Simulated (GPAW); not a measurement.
**KBr (honeycomb monolayer): G0W0 on several meshes in GPAW**

Wanted: mesh dependence and cost of G0W0 for KBr (honeycomb monolayer).

Main program and level: GPAW 26.7.0; PBE and many-body steps on it, plane waves.

## Step 1: Starting point

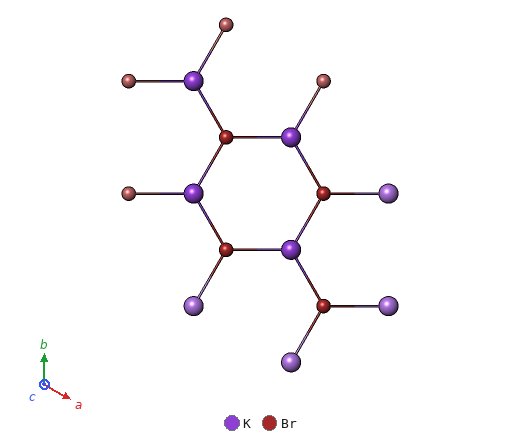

Start, viewed from above; potassium purple, bromine red. 2×2×1 cells are drawn. Some periodic images of atoms are drawn too.

The cell holds 2 atoms: 1 K and 1 Br. Its edges and angles: a = 5.429 Å, b = 5.429 Å, c = 11.400 Å, α = 90.0°, β = 90.0°, γ = 120.0°. Vacuum lies along c.

Coordinates:

```cif
data_structure
_symmetry_space_group_name_H-M 'P 1'
_symmetry_Int_Tables_number 1
_cell_length_a 5.4286
_cell_length_b 5.4286
_cell_length_c 11.4000
_cell_angle_alpha 90.000
_cell_angle_beta 90.000
_cell_angle_gamma 120.000
_cell_volume 290.94
loop_
_atom_site_label
_atom_site_type_symbol
_atom_site_fract_x
_atom_site_fract_y
_atom_site_fract_z
_atom_site_occupancy
K1 K 0.33333 0.66667 0.49997 1
Br2 Br 0.66667 0.33333 0.49997 1
```

The structure was relaxed with PBE. The runs that relaxed it are not among those shown.

## Step 2: Empty states on the mesh, 6×6×1 mesh, 482 bands

This step: GPAW 26.7.0; DFT, PBE, plane waves, PAW.

The sums over transitions need many empty states on a uniform mesh; this step solves for them.

run.py

```python
import json
import numpy as np
from gpaw.mpi import world
from gpaw import GPAW

calc = GPAW('gs.gpw').fixed_density(kpts={'size': (6, 6, 1), 'gamma': True},
    parallel={'domain': 1, 'band': 1},
    txt='nscf.txt')
calc.diagonalize_full_hamiltonian(nbands=482)
calc.write('full.gpw', mode='all')
res = {}
kpts = calc.get_ibz_k_points()
res['kpts'] = kpts
res['eigenvalues'] = [calc.get_eigenvalues(kpt=k) for k in range(len(kpts))]
res['n_electrons'] = calc.get_number_of_electrons()

if world.rank == 0:
    with open('result.json', 'w') as f:
        json.dump(res, f, default=lambda x: x.tolist())
```

Launch:

```sh
> mpirun -n 7 gpaw python run.py
```

Numbers of over 12 decimals in the logs are rounded to 6 here.

The program printed:

```text
Diagonalizing LCAO Hamiltonian
Converting LCAO to pw mode
convergence criteria:
- Maximum integral of absolute [eigenst]ate change: 4e-08 eV^2 / valence electron
maximum number of iterations: 100

SCF iterations
|iter     |     time |      energy | eigst |  dens |
|iter:   1|  |             | +1.57 |       |
|iter:   2|  |             | +0.50 |       |
|iter:   3|  |             | -0.41 |       |
[...]
|iter:  21|  |             | -7.19 |       |
|iter:  22|  |             | -7.34 |       |
|iter:  23|  |             | -7.46c|       |
SCF steps: 23
  __  _  _
 | _ |_)|_||  |
 |__||  | ||/\| - 26.7.0

Input parameters:
  mode=PW(ecut=450.000000),
  convergence={'density': 1e-06, 'bands': -3},
  gpts=array([27, 27, 56]),
  kpts=MonkhorstPack(size=(6, 6, 1), gamma=True),
  maxiter=100,
  nbands=15,
  occupations=Occupations(name='fermi-dirac', width=0.001, fixmagmom=False),
  parallel={'domain': 1, 'band': 1},
  xc=XC(name='PBE')
Matrix size: 6363x6363
# Writing to full.gpw (mode='all')
  [... matrices ...]

timing:  # [seconds]
  Total: 359.269  # ━━━━━━━━━━━━━━━━━━━━━━━━━━━━━━━━━━━━━━━━━━━━━━━━━━━━━━━━━
```

Wall time 6.1 min (7 MPI ranks of Arm Neoverse N1, shared host); peak memory 18 GiB.

This step gave:

| Quantity | Value |
| --- | --- |
| gap | 4.336 eV |
| k of the valence top | 0.3333, 0.3333, 0 |
| k of the conduction bottom | 0, 0, 0 |
| least direct gap | 4.365 eV |
| k points computed | 7 |
| lowest point of the top converged band, above the valence top | 82.4551 eV |

On this mesh the gap is 4.336 eV.

## Step 3: 6×6×1

G0W0 replaces the xc potential by the self-energy, built once from these orbitals. Only a window of levels is corrected, while the sums run over the empty bands that the input names.

This step: G0W0 on PBE, plane waves, PAW.

run.py

```python
import json
import numpy as np
from gpaw.mpi import world
from gpaw.response.g0w0 import G0W0

gw = G0W0('full.gpw',
    filename='gw',
    kpts=[0, 4],
    bands=(6, 10),
    ecut=48,
    nbands=219,
    truncation='2D',
    integrate_gamma='sphere',
    q0_correction=True,
    frequencies={'type': 'nonlinear', 'domega0': 0.15, 'omega2': 15.0},
    eta=0.1,
    nblocksmax=True)
gw.calculate()
res = {mode: {k: v for k, v in r.items() if k != 'sigma_eskwn'}
       for mode, r in gw.all_results.items()}

if world.rank == 0:
    with open('result.json', 'w') as f:
        json.dump(res, f, default=lambda x: x.tolist())
```

Launch:

```sh
> mpirun -n 8 gpaw python run.py
```

The program printed:

```text
Using integrator: PointIntegrator
NonLinearFrequencyDescriptor(from 0.000 to 81.262 eV, 168 points)
Nonperiodic BCs:  [False False  True]
Using integrator: PointIntegrator
NonLinearFrequencyDescriptor(from 0.000 to 81.262 eV, 168 points)
Nonperiodic BCs:  [False False  True]
Applying analytical 2D correction to W:
    Evaluating Gamma point contribution to W on a 13x13x1 grid
  ___  _ _ _
 |   || | | |
 | | || | | |
 |__ ||_____|
 |___|

BZ k-points: Symmetries present (total): 6

  [... matrices ...]
36 k-points: 6 x 6 x 1 Monkhorst-Pack grid + [1/12,1/12,0.000000]
7 k-points in the irreducible part of the Brillouin zone
       k-points in crystal coordinates                weights
   0:     0.00000000    0.00000000    0.00000000          1/36
   1:     0.16666667    0.00000000    0.00000000          6/36
   2:     0.33333333   -0.16666667    0.00000000          6/36
   3:     0.33333333    0.00000000    0.00000000          6/36
   4:     0.33333333    0.33333333    0.00000000          2/36
   5:     0.50000000    0.33333333    0.00000000         12/36
   6:     0.50000000    0.50000000    0.00000000          3/36

Distributing spins, k-points and bands (1 x 2 x 4) over 1 process
Number of blocks: 8

Quasi particle states:
k-points (IBZ indices): [0, 4]
Band range: (6, 10)
  [... matrices ...]
Computational parameters:
Plane wave cut-off: 48 eV
Number of bands: 219
Coulomb cutoff: 2D
Broadening: 0.1 eV

fxc modes: GW
Kernel: RPA
Using full-frequency real axis integration
Summing all q:

Calculating screened Coulomb potential
2D Coulomb truncation
NonLinearFrequencyDescriptor(from 0.000 to 81.262 eV, 168 points)
Removing empty qpoint cache files...

Calculating chi0 body with:
    Ground state adapter containing:
    Number of spins: 1
    Number of kpoints: 36
    Number of irreducible kpoints: 7
    Number of completely occupied states: 8
    Number of partially occupied states: 8
    Occupied states memory: 4.9833984375 M / cpu

    Linear response parametrization:
    q_c: [1.3877787807814457e-17, 1.3877787807814457e-17, 0.0]
    Number of frequency points: 168
    Planewave cutoff: 48.0
    Number of bands: 219
    Number of planewaves: 199
    Broadening (eta): 0.1
    comm.size: 8
    kncomm.size: 1
    blockcomm.size: 8

    Memory estimate of potentially large arrays:
        chi0_wGG: 12.689529 M / cpu
Integrating chi0 body.

Symmetries of q_c:
    Direct symmetries (Uq -> q): 6
    Indirect symmetries (TUq -> q): 6
In total 12 allowed symmetries.

  [... matrices ...]
7 groups of equivalent kpoints. 80.555556% reduction.

Integral kind: spectral function
Integrating chi0 head and wings.

Symmetries of q_c:
    Direct symmetries (Uq -> q): 6
    Indirect symmetries (TUq -> q): 6
In total 12 allowed symmetries.

  [... matrices ...]
7 groups of equivalent kpoints. 80.555556% reduction.

Integral kind: spectral function wings

Calculating chi0 body with:
    Ground state adapter containing:
    Number of spins: 1
    Number of kpoints: 36
    Number of irreducible kpoints: 7
    Number of completely occupied states: 8
    Number of partially occupied states: 8
[... the further q-points ...]

Results:
f:      Occupation numbers
eps:     KS-eigenvalues [eV]
vxc:     KS vxc [eV]
exx:     Exact exchange [eV]
sigma:   Self-energies [eV]
dsigma:  Self-energy derivatives
Z:       Renormalization factors
qp:      QP-energies [eV]

k-point 0 (0): (0.000, 0.000, 0.000)                GW
band       f     eps     vxc     exx   sigma  dsigma       Z      qp
                                                                   GW
   6   1.000  -4.701 -14.786 -18.769   1.195  -0.202   0.832  -7.021
   7   1.000  -4.519 -14.136 -18.201   1.165  -0.198   0.835  -6.939
   8   0.000  -0.154  -4.119  -1.675  -1.224  -0.080   0.926   0.976
   9   0.000   1.423  -3.209  -1.385  -0.804  -0.072   0.933   2.375

k-point 1 (4): (0.333, 0.333, 0.000)                GW
band       f     eps     vxc     exx   sigma  dsigma       Z      qp
                                                                   GW
   6   1.000  -4.706 -14.654 -18.680   1.189  -0.202   0.832  -7.066
   7   1.000  -4.490 -14.312 -18.369   1.176  -0.191   0.840  -6.908
   8   0.000   1.836  -5.742  -2.617  -1.428  -0.106   0.904   3.371
   9   0.000   2.031  -4.762  -1.931  -1.249  -0.095   0.913   3.475
```

The job ended after 2.1 min (8 MPI ranks; peak memory 3.4 GiB; 17 min of CPU time).

This step gave:

* G0W0 gap on the points computed: 7.883 eV
* least direct G0W0 gap on the computed points: 7.915 eV
* Z at the valence top: 0.8396
* Z at the conduction bottom: 0.9259
* starting gap on the mesh: 4.336 eV
* k of the valence top: 0.3333, 0.3333, 0
* k of the conduction bottom: 0, 0, 0

The gap on the mesh goes from 4.34 eV to 7.88 eV, a correction of +3.55 eV.

## Step 4: Empty states on the mesh, 3×3×1 mesh, 229 bands

This step: DFT, PBE, plane waves, PAW.

run.py

```python
import json
import numpy as np
from gpaw.mpi import world
from gpaw import GPAW

calc = GPAW('gs.gpw').fixed_density(kpts={'size': (3, 3, 1), 'gamma': True},
    nbands=267,
    convergence={'bands': 229},
    txt='nscf.txt')
calc.write('full.gpw', mode='all')
res = {}
kpts = calc.get_ibz_k_points()
res['kpts'] = kpts
res['eigenvalues'] = [calc.get_eigenvalues(kpt=k) for k in range(len(kpts))]
res['n_electrons'] = calc.get_number_of_electrons()

if world.rank == 0:
    with open('result.json', 'w') as f:
        json.dump(res, f, default=lambda x: x.tolist())
```

Launch:

```sh
> mpirun -n 8 gpaw python run.py
```

The program printed:

```text
Diagonalizing LCAO Hamiltonian
Converting LCAO to pw mode
convergence criteria:
- Maximum integral of absolute [eigenst]ate change: 4e-08 eV^2 / valence electron
maximum number of iterations: 100

SCF iterations
|iter     |     time |      energy | eigst |  dens |
|iter:   1|  |             | +4.57 |       |
|iter:   2|  |             | +3.33 |       |
|iter:   3|  |             | +2.20 |       |
[...]
|iter:  16|  |             | -6.69 |       |
|iter:  17|  |             | -7.33 |       |
|iter:  18|  |             | -7.52c|       |
SCF steps: 18
  __  _  _
 | _ |_)|_||  |
 |__||  | ||/\| - 26.7.0

Input parameters:
  mode=PW(ecut=450.000000),
  convergence={'bands': 229},
  gpts=array([27, 27, 56]),
  kpts=MonkhorstPack(size=(3, 3, 1), gamma=True),
  maxiter=100,
  nbands=267,
  occupations=Occupations(name='fermi-dirac', width=0.001, fixmagmom=False),
  parallel={},
  xc=XC(name='PBE')
# Writing to full.gpw (mode='all')
  [... matrices ...]

timing:  # [seconds]
  Total: 0.142  # ━━━━━━━━━━━━━━━━━━━━━━━━━━━━━━━━━━━━━━━━━━━━━━━━━━━━━━━━━━━
```

It took 58 s on 8 MPI ranks; peak memory 1.4 GiB.

This step gave:

| Quantity | Value |
| --- | --- |
| gap | 4.336 eV |
| k of the valence top | 0.3333, 0.3333, 0 |
| k of the conduction bottom | 0, 0, 0 |
| least direct gap | 4.365 eV |
| k points computed | 3 |
| lowest point of the top converged band, above the valence top | 50.2811 eV |

On this mesh the gap is 4.336 eV.

## Step 5: 3×3×1

This step: G0W0 on PBE, plane waves, PAW.

run.py

```python
import json
import numpy as np
from gpaw.mpi import world
from gpaw.response.g0w0 import G0W0

gw = G0W0('full.gpw',
    filename='gw',
    kpts=[0, 2],
    bands=(6, 10),
    ecut=48,
    nbands=219,
    truncation='2D',
    integrate_gamma='sphere',
    q0_correction=True,
    frequencies={'type': 'nonlinear', 'domega0': 0.15, 'omega2': 15.0},
    eta=0.1,
    nblocksmax=True)
gw.calculate()
res = {mode: {k: v for k, v in r.items() if k != 'sigma_eskwn'}
       for mode, r in gw.all_results.items()}

if world.rank == 0:
    with open('result.json', 'w') as f:
        json.dump(res, f, default=lambda x: x.tolist())
```

Launch:

```sh
> mpirun -n 8 gpaw python run.py
```

The program printed:

```text
Using integrator: PointIntegrator
NonLinearFrequencyDescriptor(from 0.000 to 81.262 eV, 168 points)
Nonperiodic BCs:  [False False  True]
Using integrator: PointIntegrator
NonLinearFrequencyDescriptor(from 0.000 to 81.262 eV, 168 points)
Nonperiodic BCs:  [False False  True]
Applying analytical 2D correction to W:
    Evaluating Gamma point contribution to W on a 27x27x1 grid
  ___  _ _ _
 |   || | | |
 | | || | | |
 |__ ||_____|
 |___|

BZ k-points: Symmetries present (total): 6

  [... matrices ...]
9 k-points: 3 x 3 x 1 Monkhorst-Pack grid
3 k-points in the irreducible part of the Brillouin zone
       k-points in crystal coordinates                weights
   0:     0.00000000    0.00000000    0.00000000          1/9
   1:     0.33333333    0.00000000    0.00000000          6/9
   2:     0.33333333    0.33333333    0.00000000          2/9

Distributing spins, k-points and bands (1 x 2 x 4) over 1 process
Number of blocks: 8

Quasi particle states:
k-points (IBZ indices): [0, 2]
Band range: (6, 10)
  [... matrices ...]
Computational parameters:
Plane wave cut-off: 48 eV
Number of bands: 219
Coulomb cutoff: 2D
Broadening: 0.1 eV

fxc modes: GW
Kernel: RPA
Using full-frequency real axis integration
Summing all q:

Calculating screened Coulomb potential
2D Coulomb truncation
NonLinearFrequencyDescriptor(from 0.000 to 81.262 eV, 168 points)
Removing empty qpoint cache files...

Calculating chi0 body with:
    Ground state adapter containing:
    Number of spins: 1
    Number of kpoints: 9
    Number of irreducible kpoints: 3
    Number of completely occupied states: 8
    Number of partially occupied states: 8
    Occupied states memory: 4.9833984375 M / cpu

    Linear response parametrization:
    q_c: [0.0, 0.0, 0.0]
    Number of frequency points: 168
    Planewave cutoff: 48.0
    Number of bands: 219
    Number of planewaves: 199
    Broadening (eta): 0.1
    comm.size: 8
    kncomm.size: 1
    blockcomm.size: 8

    Memory estimate of potentially large arrays:
        chi0_wGG: 12.689529 M / cpu
Integrating chi0 body.

Symmetries of q_c:
    Direct symmetries (Uq -> q): 6
    Indirect symmetries (TUq -> q): 6
In total 12 allowed symmetries.

  [... matrices ...]
3 groups of equivalent kpoints. 66.666667% reduction.

Integral kind: spectral function
Integrating chi0 head and wings.

Symmetries of q_c:
    Direct symmetries (Uq -> q): 6
    Indirect symmetries (TUq -> q): 6
In total 12 allowed symmetries.

  [... matrices ...]
3 groups of equivalent kpoints. 66.666667% reduction.

Integral kind: spectral function wings

Calculating chi0 body with:
    Ground state adapter containing:
    Number of spins: 1
    Number of kpoints: 9
    Number of irreducible kpoints: 3
    Number of completely occupied states: 8
    Number of partially occupied states: 8
    Occupied states memory: 4.9833984375 M / cpu

[... the further q-points ...]

Results:
f:      Occupation numbers
eps:     KS-eigenvalues [eV]
vxc:     KS vxc [eV]
exx:     Exact exchange [eV]
sigma:   Self-energies [eV]
dsigma:  Self-energy derivatives
Z:       Renormalization factors
qp:      QP-energies [eV]

k-point 0 (0): (0.000, 0.000, 0.000)                GW
band       f     eps     vxc     exx   sigma  dsigma       Z      qp
                                                                   GW
   6   1.000  -4.701 -14.786 -18.773   1.183  -0.188   0.842  -7.060
   7   1.000  -4.519 -14.136 -18.201   1.153  -0.210   0.827  -6.927
   8   0.000  -0.154  -4.119  -1.671  -1.266  -0.079   0.927   0.942
[...]
k-point 1 (2): (0.333, 0.333, 0.000)                GW
band       f     eps     vxc     exx   sigma  dsigma       Z      qp
                                                                   GW
[...]
8   0.000   1.836  -5.742  -2.617  -1.434  -0.091   0.917   3.386
   9   0.000   2.031  -4.762  -1.932  -1.298  -0.101   0.908   3.422
```

It took 32 s on 8 MPI ranks; peak memory 3.1 GiB; 4.2 min of CPU time.

This step gave:

```yaml
g0w0_gap_on_the_points_computed: 7.868 eV
least_direct_g0w0_gap_on_the_computed_points: 7.868 eV
z_at_the_valence_top: 0.8267
z_at_the_conduction_bottom: 0.9269
starting_gap_on_the_mesh: 4.336 eV
k_of_the_valence_top: 0, 0, 0
k_of_the_conduction_bottom: 0, 0, 0
```

Against G0W0 in GPAW (6×6×1 mesh, 219 bands, screening to 48 eV, full frequency, Hilbert transform), the gap moves by −0.015 eV.

## Step 6: The runs together

Times are wall times on 8 MPI ranks of Arm Neoverse N1, shared host, good to a factor of about two.

| run | mesh | bands | screening cutoff (eV) | DFT gap (eV) | gap on the mesh (eV) | direct (eV) | time |
| --- | --- | --- | --- | --- | --- | --- | --- |
| 6×6×1 | 6×6×1 | 219 | 48 | 4.336 | 7.883 | 7.915 | 2.1 min |
| 3×3×1 | 3×3×1 | 219 | 48 | 4.336 | 7.868 | 7.868 | 32 s |

## Step 7: What came out

```yaml
6x6x1: 7.883 eV
3x3x1: 7.868 eV
known_limits: not at the basis limit; no spin-orbit coupling
```

**Reading.** 3×3×1: −0.015 eV against 6×6×1. Bands and cutoff are finite, so the gap is not at the basis limit. The miss can reach some tenths of an eV and take either sign; the mesh is an error of its own. These stock PAW sets were not made for GW; the filled d or f shell of Br lies in the frozen core, which bears on start and correction. In the G0W0 runs levels were corrected at 2 k points alone, so a gap called «on the mesh» is the least over those, and an edge elsewhere would be missed. The many-body steps are scalar-relativistic: spin-orbit coupling is not in them.

[Paths, hosts, dates, memory and timing lines, banners, echoed tables and standing remarks are left out of the program output.]

[Logs are printed without paths, hosts, clocks, repeated set-up lines and the standing remarks that a program may print on its own settings, such as how far it seeks lower states.]

[Runs of the session that timed out or met a known fault of the program may be left out.]

[Hosts, paths, dates, database ids (printed as entryN), source tags and the programs' standing remarks are cut or masked in the printed files.]
